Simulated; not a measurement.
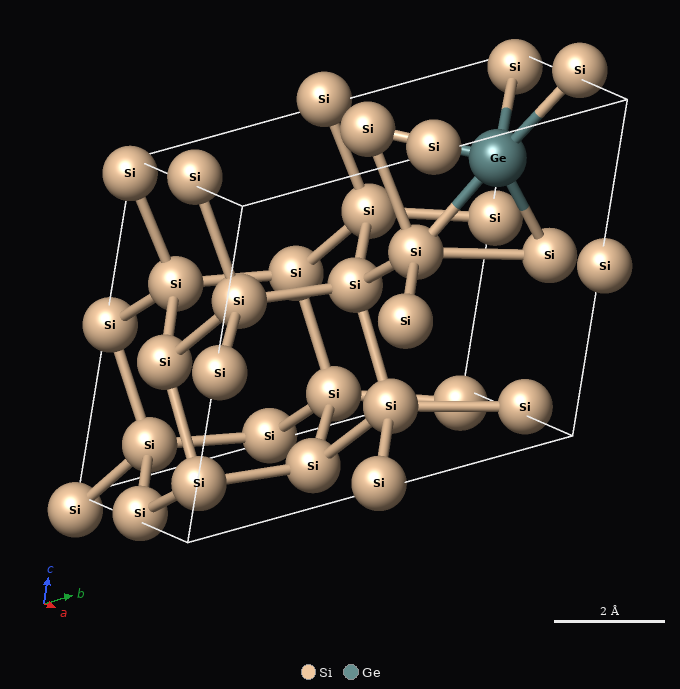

The starting structure (ball-and-stick view of the cell of the calculation, seen slightly off an axis). An atom can appear more than once, as a periodic image. Near neighbours in the periodic cell (some may lie outside the picture): Si has 1 Ge at 2.44 to 2.93 Å and 4 Si at 2.31 to 2.51 Å; Si has 4 Si at 2.31 to 2.38 Å; Ge has 7 Si at 2.44 to 2.93 Å.

## Molecular dynamics, with input and output: GeSi$_{16}$ (part 1 of 5)

The run: molecular dynamics of GeSi$_{16}$ (defect cell, 17 atoms in the cell). Method and program: DFT PBE, scalar-relativistic, plane waves, PAW, PAW set soft_1, no spin polarisation.

One setting was made poor on purpose. It belongs to a series of runs on one base structure; here: dynamics from the start.

The input
```yaml
accuracy: low
crystal:
  lattice:
    - [0.0, 5.43, 5.43]
    - [5.43, 0.0, 5.43]
    - [5.43, 5.43, 0.0]
  atoms:
    - { symbol: Si, position: [0.07632911, -0.02536879, -0.02561464] }
    - { symbol: Si, position: [0.13747662, 0.12818994, 0.12775847] }
    - { symbol: Si, position: [-0.01339059, 0.01620884, 0.49837878] }
    - { symbol: Si, position: [0.13748698, 0.12811465, 0.60624945] }
    - { symbol: Si, position: [-0.01334785, 0.49878948, 0.01574539] }
    - { symbol: Si, position: [0.13749214, 0.60654717, 0.1277474] }
    - { symbol: Si, position: [-0.0133789, 0.49877239, 0.49837174] }
    - { symbol: Si, position: [0.05959902, 0.64693634, 0.6465048] }
    - { symbol: Si, position: [0.51015502, 0.01409225, 0.01265282] }
    - { symbol: Si, position: [0.69678223, 0.10128987, 0.10057165] }
    - { symbol: Si, position: [0.5101939, 0.01365711, 0.46237701] }
    - { symbol: Si, position: [0.61467522, 0.15651736, 0.61358956] }
    - { symbol: Si, position: [0.51017271, 0.46304964, 0.0126114] }
    - { symbol: Si, position: [0.61476262, 0.61464552, 0.15584624] }
    - { symbol: Si, position: [0.43732712, 0.52115212, 0.52032198] }
    - { symbol: Si, position: [0.61468382, 0.61513944, 0.61361217] }
    - { symbol: Ge, position: [0.54305535, 0.81906468, 0.81879527] }
basis:
  ecutwfc: 420.0
kpoints:
  mp_grid: { grid: [2, 2, 2] }
hamiltonian:
  xc: pbe
  pseudopotentials: { kind: paw, paw: { folder: soft_1 } }
scf:
  occupations: { method: fermi_dirac, width: 0.05 }
  lower_state_search: "off"
  max_iter: 90
md:
  timestep: 2
  n_steps: 130
  ensemble: nvt_nose_hoover
  temperature: 1200.0
  initial_velocities: maxwell_boltzmann
  seed: 942119
  nose_hoover: { tau: 5.0, chain_length: 1 }
```

Hardware: 1 thread of Arm Neoverse V2, 24 GiB of memory available, shared host.

Command:
```bash
dft run input.yaml --threads 1 --pin off --max-ram 3072MiB --backend cpu --events-out ev --progress --plain --runs-dir out
```

Output
```
Warning: md: disabling space-group detection — thermal motion breaks the input geometry's symmetry, so no spatial operation reduces the k-mesh or symmetrises the density; time reversal is kept, so that k and −k are solved as one point where they differ and the mesh holds both, and exact exchange and, on two spinor components, a DFT+U term hold to it where the run has them: on two components no moment then forms, and a state that bears one, which a typed moment (crystal.atoms[].spin; refused beside efield: under a hybrid functional) reaches, can lie lower, under hf by electronvolts; crystal.symmetry.detect: false (a key that needs symmetry detection or time reversal refuses this as the deck is read) with time_reversal: false beside it drops time reversal too
Engine: dft, aarch64-unknown-linux-gnu
Pseudopotentials: kind: paw
Pseudopotential: Si, paw, valence charge 4, recommended cutoff 420 eV (normal), [file]
Pseudopotential: Ge, paw, valence charge 14, recommended cutoff 420 eV (normal), [file]
Functional definition: PBE
  parameter kappa = 0.804
  parameter beta = 0.06672455060314922
  exchange = pbe_x(kappa = kappa, mu = beta*pi^2/3)
  correlation = pbe_c(beta = beta)
Crystal: 17 atoms, lattice volume = 320.206 Å³
Basis set: ecut = 420 eV, 6231 PW (Γ), exchange–correlation on 108×108×108 points (8 copies of the dense FFT grid, shifted against one another)
Bands: 56, of which v1, the nominal top of the filled ones, is band 39 counted from 1 (38 counted from 0)
Symmetry: 1 space group operations
k-points: 8
Non-local potential: Si, projectors of the file, l = 0: 2, l = 1: 2, l = 2: 1
Non-local potential: Ge, projectors of the file, l = 0: 2, l = 1: 2, l = 2: 3, l = 3: 1
PAW form: soft (Blöchl's): semilocal exchange-correlation on the pseudo side does not see the compensation charge
PAW one-centre angular grid: Si, 110 points (default); XC on 64 Gauss nodes
PAW one-centre angular grid: Ge, 590 points (default); XC on 64 Gauss nodes
Initial density: superposition of atomic densities (chi_scale 0.1, normalization cell, long waves kept (reshape's long-wave potential 0.02 eV rms))
Initial wavefunctions: pseudopotential atomic-orbital guess
Functional: x = pbe(κ = 0.804, μ = 0.2195149727645171), c = pbe(β = 0.06672455060314922)
SCF iter   1: F=—  HF=-14464.482969 eV  |F-HF|=—  |Δ(HF+E_count)|=         —  Δρ=4.50e-2  dr2=5.96e0  ethr=3.10e-3  ⟨swp⟩=9.4  Hψ=2556  notcnv=0  defer=12
preconditioner: auto → Resta (q_TF=auto, 2.156 Å⁻¹)  ε∞=5.5  [insulator: Δε(μ)=0.182 eV  Ē_g=8.090 eV  σ=0.050 eV  W_gap=0.71  n_scr=58 (ndim 8)  ℏωp=17.1 eV  f_vac=0.000  D(μ)=3.16/eV (n_scr^D=14)  ε∞_Penn≈5.5]
SCF iter   2: F=—  HF=-14463.486213 eV  |F-HF|=—  |Δ(HF+E_count)|=   9.97e-1  Δρ=2.61e-2  dr2=2.09e0  ethr=3.10e-3  ⟨swp⟩=2.0  Hψ=599  notcnv=0  defer=23
SCF iter   3: F=—  HF=-14463.019703 eV  |F-HF|=—  |Δ(HF+E_count)|=   4.67e-1  Δρ=2.53e-3  dr2=3.27e-2  ethr=2.68e-3  ⟨swp⟩=3.0  Hψ=724  notcnv=0  defer=36
SCF iter   4: F=—  HF=-14463.019217 eV  |F-HF|=—  |Δ(HF+E_count)|=   4.85e-4  Δρ=1.58e-3  dr2=9.89e-3  ethr=4.20e-5  ⟨swp⟩=2.8  Hψ=822  notcnv=0  defer=43
SCF iter   5: F=—  HF=-14463.023950 eV  |F-HF|=—  |Δ(HF+E_count)|=   4.73e-3  Δρ=5.40e-4  dr2=1.69e-3  ethr=1.27e-5  ⟨swp⟩=2.0  Hψ=719  notcnv=0  defer=43
SCF iter   6: F=—  HF=-14463.025192 eV  |F-HF|=—  |Δ(HF+E_count)|=   1.24e-3  Δρ=1.17e-4  dr2=6.80e-5  ethr=2.17e-6  ⟨swp⟩=2.0  Hψ=719  notcnv=0  defer=43
SCF iter   7: F=—  HF=-14463.025296 eV  |F-HF|=—  |Δ(HF+E_count)|=   1.04e-4  Δρ=3.19e-5  dr2=4.41e-6  ethr=8.72e-8  ⟨swp⟩=2.0  Hψ=719  notcnv=0  defer=43
SCF iter   8: F=—  HF=-14463.025268 eV  |F-HF|=—  |Δ(HF+E_count)|=   2.78e-5  Δρ=7.72e-6  dr2=2.88e-7  ethr=5.65e-9  ⟨swp⟩=2.0  Hψ=727  notcnv=0  defer=43
SCF iter   9: F=—  HF=-14463.025269 eV  |F-HF|=—  |Δ(HF+E_count)|=   3.66e-7  Δρ=1.99e-6  dr2=2.13e-8  ethr=3.69e-10  ⟨swp⟩=2.0  Hψ=721  notcnv=0  defer=43
SCF iter  10: F=-14463.025269 eV  HF=-14463.025269 eV  |F-HF|=3.64e-11  |Δ(HF+E_count)|=   2.23e-8  Δρ=5.14e-7  dr2=1.81e-9  ethr=2.18e-11  ⟨swp⟩=4.4  Hψ=1378  notcnv=0
SCF 1 converged in 10 iterations: F = -14463.025269 eV  dr2 = 1.81e-9
  greatest PAW one-centre occupation: 0.998 electrons in one spin orbital (limit 2), on the Ge atom at site 16 (counted from 0), in its partial waves of l = 2
md step     0: t =     0.00 fs  T =  1200.0 K  F+E_penalty+E_count = -14463.02526876 eV  E_kin = 2.481792 eV  conserved = -14460.54347678 eV  (10 SCF iters)
Initial density: handed on by an earlier stage of this run
Initial wavefunctions: those handed on with the density
iter 1 solved again at ethr=1.35e-5 eV; its pass at ethr=3.10e-3 eV (dr2=1.05e-2 eV) is discarded
SCF iter   1: F=—  HF=-14462.981015 eV  |F-HF|=—  |Δ(HF+E_count)|=         —  Δρ=1.73e-3  dr2=1.31e-2  ethr=1.35e-5  ⟨swp⟩=5.1  Hψ=2492  notcnv=0  defer=3
preconditioner: auto → Resta (q_TF=auto, 2.156 Å⁻¹)  ε∞=5.6  [insulator: Δε(μ)=0.115 eV  Ē_g=7.963 eV  σ=0.050 eV  W_gap=0.50  n_scr=58 (ndim 8)  ℏωp=17.1 eV  f_vac=0.000  D(μ)=4.08/eV (n_scr^D=14)  ε∞_Penn≈5.6]
SCF iter   2: F=—  HF=-14462.978359 eV  |F-HF|=—  |Δ(HF+E_count)|=   2.66e-3  Δρ=8.94e-4  dr2=2.48e-3  ethr=1.35e-5  ⟨swp⟩=3.0  Hψ=639  notcnv=0  defer=2
SCF iter   3: F=—  HF=-14462.977876 eV  |F-HF|=—  |Δ(HF+E_count)|=   4.82e-4  Δρ=1.62e-4  dr2=6.46e-5  ethr=3.18e-6  ⟨swp⟩=2.6  Hψ=684  notcnv=0  defer=2
SCF iter   4: F=—  HF=-14462.977887 eV  |F-HF|=—  |Δ(HF+E_count)|=   1.09e-5  Δρ=3.95e-5  dr2=6.84e-6  ethr=8.28e-8  ⟨swp⟩=2.0  Hψ=742  notcnv=0  defer=2
SCF iter   5: F=—  HF=-14462.977854 eV  |F-HF|=—  |Δ(HF+E_count)|=   3.33e-5  Δρ=1.50e-5  dr2=9.41e-7  ethr=8.77e-9  ⟨swp⟩=2.0  Hψ=741  notcnv=0  defer=2
SCF iter   6: F=—  HF=-14462.977854 eV  |F-HF|=—  |Δ(HF+E_count)|=   3.54e-8  Δρ=4.26e-6  dr2=8.38e-8  ethr=1.21e-9  ⟨swp⟩=2.0  Hψ=737  notcnv=0  defer=2
SCF iter   7: F=-14462.977854 eV  HF=-14462.977854 eV  |F-HF|=1.78e-9  |Δ(HF+E_count)|=   5.52e-8  Δρ=1.11e-6  dr2=6.81e-9  ethr=2.18e-11  ⟨swp⟩=5.0  Hψ=1469  notcnv=0
SCF 2 converged in 7 iterations: F = -14462.977854 eV  dr2 = 6.81e-9
md step     1: t =     2.00 fs  T =  1178.2 K  F+E_penalty+E_count = -14462.97785376 eV  E_kin = 2.436636 eV  conserved = -14460.54305004 eV  (7 SCF iters)
[... from here on the SCF iterations and repeated set-up lines of each step are left out, up to the last step ...]
md step     2: t =     4.00 fs  T =  1122.5 K  F+E_penalty+E_count = -14462.84343441 eV  E_kin = 2.321540 eV  conserved = -14460.54208304 eV  (7 SCF iters)
md step     3: t =     6.00 fs  T =  1053.7 K  F+E_penalty+E_count = -14462.63487460 eV  E_kin = 2.179227 eV  conserved = -14460.54066805 eV  (8 SCF iters)
md step     4: t =     8.00 fs  T =   994.6 K  F+E_penalty+E_count = -14462.36781218 eV  E_kin = 2.056905 eV  conserved = -14460.53889195 eV  (8 SCF iters)
md step     5: t =    10.00 fs  T =   964.4 K  F+E_penalty+E_count = -14462.05750171 eV  E_kin = 1.994633 eV  conserved = -14460.53680825 eV  (4 SCF iters)
md step     6: t =    12.00 fs  T =   979.3 K  F+E_penalty+E_count = -14461.71812795 eV  E_kin = 2.025374 eV  conserved = -14460.53454668 eV  (4 SCF iters)
md step     7: t =    14.00 fs  T =  1053.1 K  F+E_penalty+E_count = -14461.36351361 eV  E_kin = 2.177969 eV  conserved = -14460.53244877 eV  (5 SCF iters)
md step     8: t =    16.00 fs  T =  1194.3 K  F+E_penalty+E_count = -14461.00810407 eV  E_kin = 2.469919 eV  conserved = -14460.53060036 eV  (6 SCF iters)
md step     9: t =    18.00 fs  T =  1391.1 K  F+E_penalty+E_count = -14460.67062601 eV  E_kin = 2.876921 eV  conserved = -14460.52909614 eV  (6 SCF iters)
md step    10: t =    20.00 fs  T =  1587.5 K  F+E_penalty+E_count = -14460.37668222 eV  E_kin = 3.283110 eV  conserved = -14460.52812678 eV  (8 SCF iters)
md step    11: t =    22.00 fs  T =  1685.8 K  F+E_penalty+E_count = -14460.15466437 eV  E_kin = 3.486530 eV  conserved = -14460.52787184 eV  (6 SCF iters)
md step    12: t =    24.00 fs  T =  1620.4 K  F+E_penalty+E_count = -14460.02355080 eV  E_kin = 3.351182 eV  conserved = -14460.52846709 eV  (5 SCF iters)
md step    13: t =    26.00 fs  T =  1430.0 K  F+E_penalty+E_count = -14459.98143172 eV  E_kin = 2.957392 eV  conserved = -14460.52973058 eV  (5 SCF iters)
md step    14: t =    28.00 fs  T =  1214.5 K  F+E_penalty+E_count = -14460.00840909 eV  E_kin = 2.511872 eV  conserved = -14460.53129091 eV  (5 SCF iters)
md step    15: t =    30.00 fs  T =  1047.4 K  F+E_penalty+E_count = -14460.07939334 eV  E_kin = 2.166233 eV  conserved = -14460.53285275 eV  (4 SCF iters)
md step    16: t =    32.00 fs  T =   953.4 K  F+E_penalty+E_count = -14460.17307391 eV  E_kin = 1.971720 eV  conserved = -14460.53425985 eV  (4 SCF iters)
md step    17: t =    34.00 fs  T =   931.1 K  F+E_penalty+E_count = -14460.27351191 eV  E_kin = 1.925758 eV  conserved = -14460.53544593 eV  (4 SCF iters)
md step    18: t =    36.00 fs  T =   972.3 K  F+E_penalty+E_count = -14460.36801047 eV  E_kin = 2.010918 eV  conserved = -14460.53638256 eV  (3 SCF iters)
md step    19: t =    38.00 fs  T =  1065.2 K  F+E_penalty+E_count = -14460.44447074 eV  E_kin = 2.202993 eV  conserved = -14460.53704821 eV  (4 SCF iters)
md step    20: t =    40.00 fs  T =  1188.9 K  F+E_penalty+E_count = -14460.48987968 eV  E_kin = 2.458748 eV  conserved = -14460.53740597 eV  (8 SCF iters)
md step    21: t =    42.00 fs  T =  1306.5 K  F+E_penalty+E_count = -14460.49127572 eV  E_kin = 2.701950 eV  conserved = -14460.53738354 eV  (4 SCF iters)
md step    22: t =    44.00 fs  T =  1371.6 K  F+E_penalty+E_count = -14460.44024748 eV  E_kin = 2.836742 eV  conserved = -14460.53686952 eV  (4 SCF iters)
md step    23: t =    46.00 fs  T =  1355.4 K  F+E_penalty+E_count = -14460.33963140 eV  E_kin = 2.803163 eV  conserved = -14460.53576876 eV  (4 SCF iters)
md step    24: t =    48.00 fs  T =  1270.7 K  F+E_penalty+E_count = -14460.20722443 eV  E_kin = 2.628012 eV  conserved = -14460.53414540 eV  (4 SCF iters)
md step    25: t =    50.00 fs  T =  1163.7 K  F+E_penalty+E_count = -14460.07174745 eV  E_kin = 2.406711 eV  conserved = -14460.53234537 eV  (4 SCF iters)
md step    26: t =    52.00 fs  T =  1082.5 K  F+E_penalty+E_count = -14459.96289596 eV  E_kin = 2.238880 eV  conserved = -14460.53092727 eV  (4 SCF iters)
md step    27: t =    54.00 fs  T =  1057.3 K  F+E_penalty+E_count = -14459.90172983 eV  E_kin = 2.186672 eV  conserved = -14460.53038682 eV  (4 SCF iters)
md step    28: t =    56.00 fs  T =  1097.3 K  F+E_penalty+E_count = -14459.89530861 eV  E_kin = 2.269338 eV  conserved = -14460.53086649 eV  (4 SCF iters)
md step    29: t =    58.00 fs  T =  1191.9 K  F+E_penalty+E_count = -14459.93573060 eV  E_kin = 2.465080 eV  conserved = -14460.53208762 eV  (4 SCF iters)
md step    30: t =    60.00 fs  T =  1308.1 K  F+E_penalty+E_count = -14460.00273911 eV  E_kin = 2.705358 eV  conserved = -14460.53351895 eV  (7 SCF iters)
md step    31: t =    62.00 fs  T =  1393.3 K  F+E_penalty+E_count = -14460.06998691 eV  E_kin = 2.881550 eV  conserved = -14460.53466208 eV  (4 SCF iters)
md step    32: t =    64.00 fs  T =  1400.2 K  F+E_penalty+E_count = -14460.11435735 eV  E_kin = 2.895852 eV  conserved = -14460.53528328 eV  (4 SCF iters)
md step    33: t =    66.00 fs  T =  1321.3 K  F+E_penalty+E_count = -14460.12402780 eV  E_kin = 2.732750 eV  conserved = -14460.53542704 eV  (4 SCF iters)
md step    34: t =    68.00 fs  T =  1193.6 K  F+E_penalty+E_count = -14460.09982173 eV  E_kin = 2.468609 eV  conserved = -14460.53527134 eV  (4 SCF iters)
md step    35: t =    70.00 fs  T =  1067.2 K  F+E_penalty+E_count = -14460.04985308 eV  E_kin = 2.207158 eV  conserved = -14460.53501499 eV  (4 SCF iters)
md step    36: t =    72.00 fs  T =   977.6 K  F+E_penalty+E_count = -14459.98274387 eV  E_kin = 2.021739 eV  conserved = -14460.53475524 eV  (5 SCF iters)
md step    37: t =    74.00 fs  T =   941.5 K  F+E_penalty+E_count = -14459.90396472 eV  E_kin = 1.947118 eV  conserved = -14460.53448218 eV  (5 SCF iters)
md step    38: t =    76.00 fs  T =   965.1 K  F+E_penalty+E_count = -14459.81533322 eV  E_kin = 1.995919 eV  conserved = -14460.53417310 eV  (4 SCF iters)
md step    39: t =    78.00 fs  T =  1048.8 K  F+E_penalty+E_count = -14459.71558071 eV  E_kin = 2.168996 eV  conserved = -14460.53381724 eV  (4 SCF iters)
md step    40: t =    80.00 fs  T =  1183.5 K  F+E_penalty+E_count = -14459.60121219 eV  E_kin = 2.447565 eV  conserved = -14460.53336459 eV  (8 SCF iters)
md step    41: t =    82.00 fs  T =  1339.3 K  F+E_penalty+E_count = -14459.46856065 eV  E_kin = 2.769855 eV  conserved = -14460.53274605 eV  (5 SCF iters)
md step    42: t =    84.00 fs  T =  1460.1 K  F+E_penalty+E_count = -14459.31763073 eV  E_kin = 3.019667 eV  conserved = -14460.53195586 eV  (4 SCF iters)
md step    43: t =    86.00 fs  T =  1487.4 K  F+E_penalty+E_count = -14459.15637589 eV  E_kin = 3.076236 eV  conserved = -14460.53098276 eV  (4 SCF iters)
md step    44: t =    88.00 fs  T =  1408.9 K  F+E_penalty+E_count = -14459.00251147 eV  E_kin = 2.913903 eV  conserved = -14460.52983741 eV  (4 SCF iters)
md step    45: t =    90.00 fs  T =  1272.4 K  F+E_penalty+E_count = -14458.87967744 eV  E_kin = 2.631507 eV  conserved = -14460.52871011 eV  (5 SCF iters)
md step    46: t =    92.00 fs  T =  1144.5 K  F+E_penalty+E_count = -14458.80920471 eV  E_kin = 2.367089 eV  conserved = -14460.52794264 eV  (4 SCF iters)
md step    47: t =    94.00 fs  T =  1070.1 K  F+E_penalty+E_count = -14458.80337873 eV  E_kin = 2.213141 eV  conserved = -14460.52784629 eV  (5 SCF iters)
md step    48: t =    96.00 fs  T =  1064.6 K  F+E_penalty+E_count = -14458.86317831 eV  E_kin = 2.201864 eV  conserved = -14460.52853075 eV  (5 SCF iters)
md step    49: t =    98.00 fs  T =  1122.7 K  F+E_penalty+E_count = -14458.97885881 eV  E_kin = 2.321961 eV  conserved = -14460.52984593 eV  (4 SCF iters)
md step    50: t =   100.00 fs  T =  1221.4 K  F+E_penalty+E_count = -14459.13148336 eV  E_kin = 2.526067 eV  conserved = -14460.53145499 eV  (8 SCF iters)
md step    51: t =   102.00 fs  T =  1320.3 K  F+E_penalty+E_count = -14459.29566483 eV  E_kin = 2.730591 eV  conserved = -14460.53296086 eV  (4 SCF iters)
md step    52: t =   104.00 fs  T =  1371.7 K  F+E_penalty+E_count = -14459.44506220 eV  E_kin = 2.836806 eV  conserved = -14460.53405643 eV  (4 SCF iters)
md step    53: t =   106.00 fs  T =  1346.9 K  F+E_penalty+E_count = -14459.56010044 eV  E_kin = 2.785537 eV  conserved = -14460.53464067 eV  (4 SCF iters)
md step    54: t =   108.00 fs  T =  1256.9 K  F+E_penalty+E_count = -14459.63341895 eV  E_kin = 2.599476 eV  conserved = -14460.53479370 eV  (5 SCF iters)
md step    55: t =   110.00 fs  T =  1141.6 K  F+E_penalty+E_count = -14459.66903032 eV  E_kin = 2.360974 eV  conserved = -14460.53466215 eV  (5 SCF iters)
md step    56: t =   112.00 fs  T =  1041.6 K  F+E_penalty+E_count = -14459.67687511 eV  E_kin = 2.154149 eV  conserved = -14460.53435816 eV  (4 SCF iters)
md step    57: t =   114.00 fs  T =   982.8 K  F+E_penalty+E_count = -14459.66765177 eV  E_kin = 2.032491 eV  conserved = -14460.53394416 eV  (4 SCF iters)
md step    58: t =   116.00 fs  T =   977.4 K  F+E_penalty+E_count = -14459.65032031 eV  E_kin = 2.021363 eV  conserved = -14460.53346732 eV  (4 SCF iters)
md step    59: t =   118.00 fs  T =  1029.7 K  F+E_penalty+E_count = -14459.63158520 eV  E_kin = 2.129500 eV  conserved = -14460.53298348 eV  (4 SCF iters)
md step    60: t =   120.00 fs  T =  1136.1 K  F+E_penalty+E_count = -14459.61599989 eV  E_kin = 2.349571 eV  conserved = -14460.53256389 eV  (8 SCF iters)
md step    61: t =   122.00 fs  T =  1277.6 K  F+E_penalty+E_count = -14459.60588014 eV  E_kin = 2.642266 eV  conserved = -14460.53229240 eV  (4 SCF iters)
md step    62: t =   124.00 fs  T =  1410.6 K  F+E_penalty+E_count = -14459.60090417 eV  E_kin = 2.917343 eV  conserved = -14460.53223840 eV  (3 SCF iters)
md step    63: t =   126.00 fs  T =  1475.8 K  F+E_penalty+E_count = -14459.59815880 eV  E_kin = 3.052217 eV  conserved = -14460.53240146 eV  (4 SCF iters)
md step    64: t =   128.00 fs  T =  1437.2 K  F+E_penalty+E_count = -14459.59382409 eV  E_kin = 2.972338 eV  conserved = -14460.53267944 eV  (4 SCF iters)
md step    65: t =   130.00 fs  T =  1314.7 K  F+E_penalty+E_count = -14459.58609333 eV  E_kin = 2.718930 eV  conserved = -14460.53292190 eV  (5 SCF iters)
```

Time and hardware: the PBE dynamics run behind this (17 atoms in its input) needed 12 min of wall time on one thread of Arm Neoverse V2. The machine was shared, and the program was a development build.
